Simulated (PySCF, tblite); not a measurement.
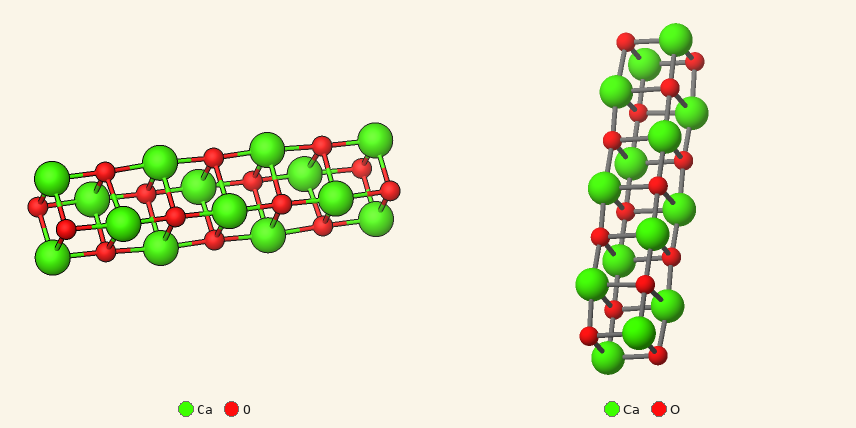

Two views of one molecule.

The geometry was computed by an optimisation with GFN2-xTB.

Description:

The molecule is Ca₁₄O₁₄. The point group is D2h. Coordination, clear cases only: 4 Ca trigonal pyramidal; 4 O trigonal pyramidal.

More results for the same structure follow; atom numbers are the same in all pictures, views and colours differ.

### Electronic properties

Level of theory: ωB97X-D/def2-SVP, gas phase (PySCF 2.14.0). Excitations: vertical, Tamm–Dancoff approximation.

Computed properties:

- HOMO energy (Kohn–Sham orbital): −6.58 eV
- LUMO energy (Kohn–Sham orbital): 0.51 eV
- HOMO–LUMO gap: 7.10 eV
- mean static polarisability: 334.8 bohr³
- lowest vertical singlet excitation: 3.86 eV
- its oscillator strength: 0.000
- brightest of the 6 lowest singlets: 4.04 eV
- its oscillator strength: 0.12

### Bond orders

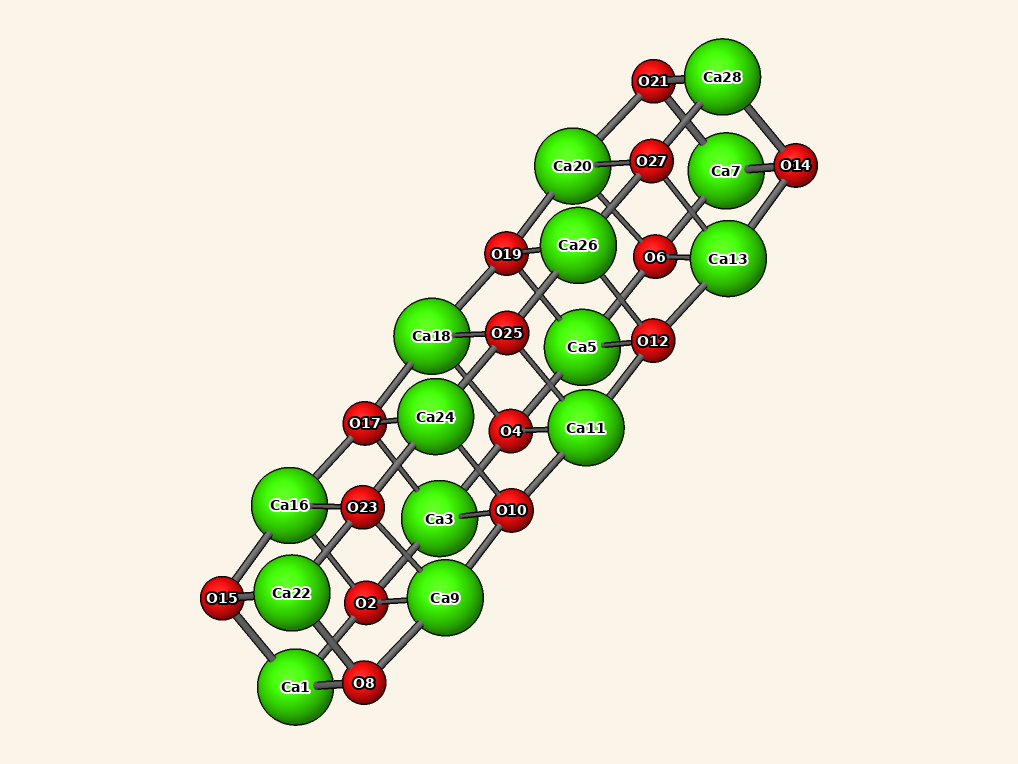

The thickness of each stick grows with its Mayer bond order. Level of theory: ωB97X-D/def2-SVP (PySCF 2.14.0).

List the Mayer bond orders of O10–Ca11, O4–Ca11, Ca9–O10, Ca3–O10, O8–Ca9, O2–Ca9, Ca1–O8, Ca3–O4, O2–Ca3, Ca1–O2 (one bond of each equivalent set).

```json
{"bond": "O10–Ca11", "Mayer order": "0.61", "length (Å)": "2.135"}
{"bond": "O4–Ca11", "Mayer order": "0.32", "length (Å)": "2.314"}
{"bond": "Ca9–O10", "Mayer order": "0.60", "length (Å)": "2.131"}
{"bond": "Ca3–O10", "Mayer order": "0.34", "length (Å)": "2.303"}
{"bond": "O8–Ca9", "Mayer order": "0.66", "length (Å)": "2.241"}
{"bond": "O2–Ca9", "Mayer order": "0.34", "length (Å)": "2.298"}
{"bond": "Ca1–O8", "Mayer order": "0.68", "length (Å)": "2.172"}
{"bond": "Ca3–O4", "Mayer order": "0.62", "length (Å)": "2.152"}
{"bond": "O2–Ca3", "Mayer order": "0.63", "length (Å)": "2.203"}
{"bond": "Ca1–O2", "Mayer order": "0.61", "length (Å)": "2.134"}
```

### Charges

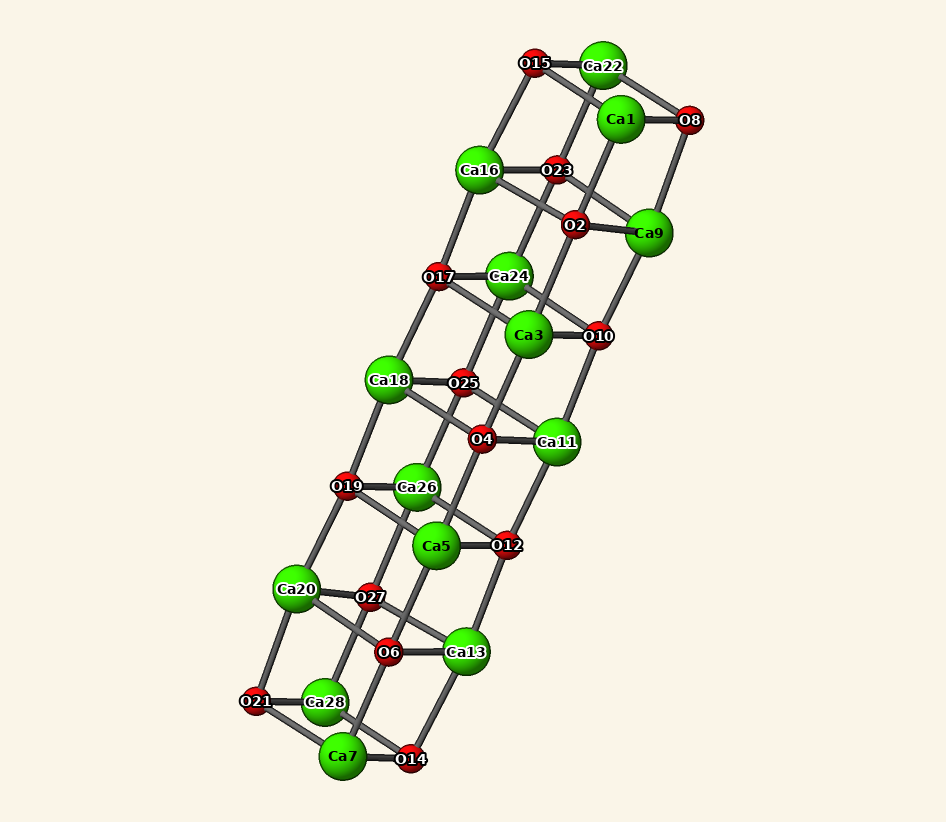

The questions are on ESP-fitted charges. Level of theory: ωB97X-D/def2-SVP, gas phase (PySCF 2.14.0).

Give the ESP-fitted charges atom by atom.

```json
{"atom": "Ca1", "value (e)": "1.39"}
{"atom": "O2", "value (e)": "−1.47"}
{"atom": "Ca3", "value (e)": "1.51"}
{"atom": "O4", "value (e)": "−1.52"}
{"atom": "Ca5", "value (e)": "1.51"}
{"atom": "O6", "value (e)": "−1.47"}
{"atom": "Ca7", "value (e)": "1.39"}
{"atom": "O8", "value (e)": "−1.40"}
{"atom": "Ca9", "value (e)": "1.47"}
{"atom": "O10", "value (e)": "−1.50"}
{"atom": "Ca11", "value (e)": "1.53"}
{"atom": "O12", "value (e)": "−1.50"}
{"atom": "Ca13", "value (e)": "1.46"}
{"atom": "O14", "value (e)": "−1.39"}
{"atom": "O15", "value (e)": "−1.39"}
{"atom": "Ca16", "value (e)": "1.46"}
{"atom": "O17", "value (e)": "−1.49"}
{"atom": "Ca18", "value (e)": "1.53"}
{"atom": "O19", "value (e)": "−1.50"}
{"atom": "Ca20", "value (e)": "1.46"}
{"atom": "O21", "value (e)": "−1.40"}
{"atom": "Ca22", "value (e)": "1.39"}
{"atom": "O23", "value (e)": "−1.47"}
{"atom": "Ca24", "value (e)": "1.51"}
{"atom": "O25", "value (e)": "−1.52"}
{"atom": "Ca26", "value (e)": "1.51"}
{"atom": "O27", "value (e)": "−1.47"}
{"atom": "Ca28", "value (e)": "1.39"}
```

The geometry is semi-empirical. Around Ca such bond lengths and angles can be off by a tenth of an ångström or more and by several degrees, and values that hang on the shape move with them.

Wall times with 28 atoms in the input: PySCF, 7.9 min, on 4 threads of Arm Neoverse V1. The hosts were shared with other jobs.
